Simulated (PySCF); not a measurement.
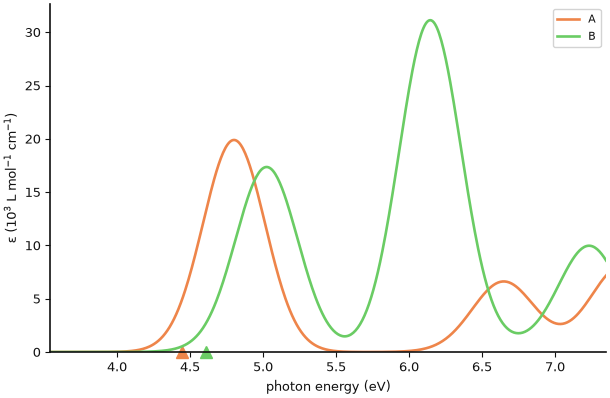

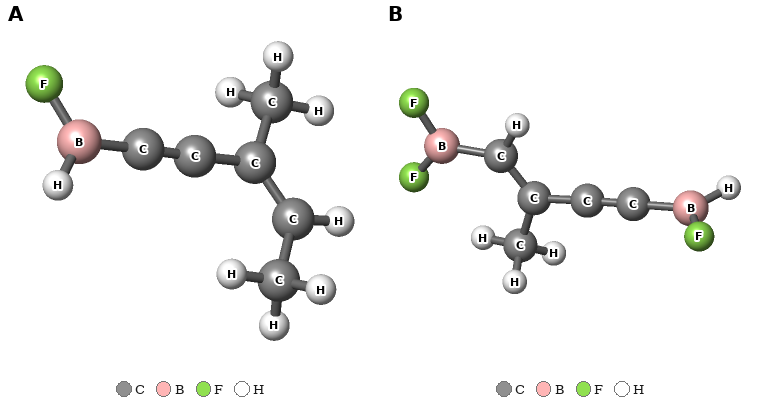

Related molecules: A is C₆H₈BF, SMILES C/C=C(/C)C#CBF; B is C₅H₅B₂F₃, SMILES C/C(C#CBF)=C\B(F)F. Vertical TDDFT absorption, ωB97X-D/def2-SVPD, PySCF, at a GFN2-xTB geometry (no frequency check); Gaussians of 1/e half-width 0.30 eV, triangles mark S1, and the range ends where the computed states of one molecule run out.

**How does the lowest singlet move?**

A: 4.44 eV (f = 0.001, mainly HOMO−1 → LUMO (97 %)); B: 4.61 eV (f = 0.003, mainly HOMO → LUMO+1 (85 %)). From A to B it shifts 0.16 eV to the blue; the leading orbital pair differs.

**And the brightest state of each within the range drawn?**

A: S2 at 4.80 eV, f = 0.37; B: S4 at 6.15 eV, f = 0.58.

Caveats, for all or some of the runs: core orbitals are frozen in the response; one conformer of a flexible molecule; the tight-binding geometry is rougher than a DFT one and adds to the error.

Run times: of two timed runs behind this (TDDFT wB97X-D/def2-SVPD; inputs of 15 to 16 atoms), the shorter took 51 s of wall time and the longer 64 s, on one thread of Arm Neoverse V2. The hosts were shared with other jobs.
